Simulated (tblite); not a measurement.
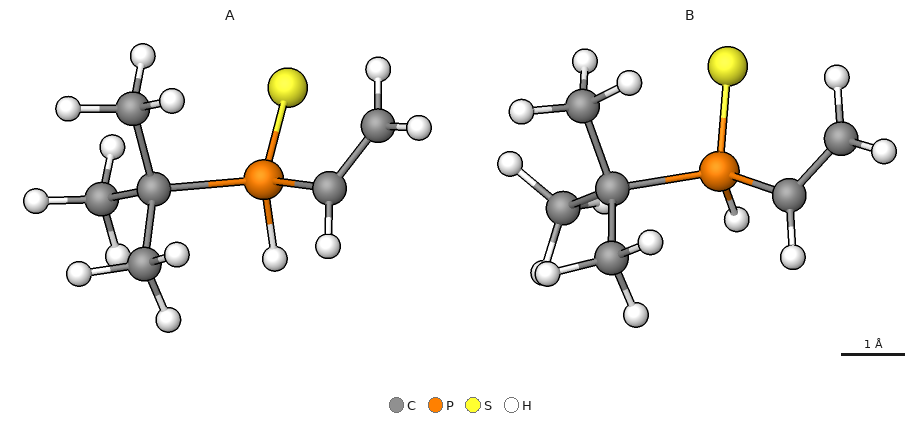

Two geometries of C6H13PS, drawn at one scale. One is the start of a relaxation, the other its converged end. A ball-and-stick model, seen at a tilt.

Level of theory: tblite, GFN2-xTB geometry optimisation, gas phase. 

### Which of the two is the end point?

Structure A is the relaxed one. The atom that moves furthest after the best rigid fit is an H atom (1.04 Å). Largest moves by element: H 1.04 Å, S 0.96 Å, C 0.25 Å, P 0.16 Å. Some distances before and after: P–S 1.745 → 1.928 Å, C–P 1.825 → 1.873 Å, C–P 1.769 → 1.814 Å, C–H 1.129 → 1.089 Å. Bond angles that change, for instance: C–P–H 110.2° → 100.2°, S–P–C 106.9° → 116.3°, C–C–H 115.5° → 122.8°. Groups turn about C–C by about 50°, C–P by about 30°. After 122 geometry steps the energy has fallen by 42.3 kcal/mol.
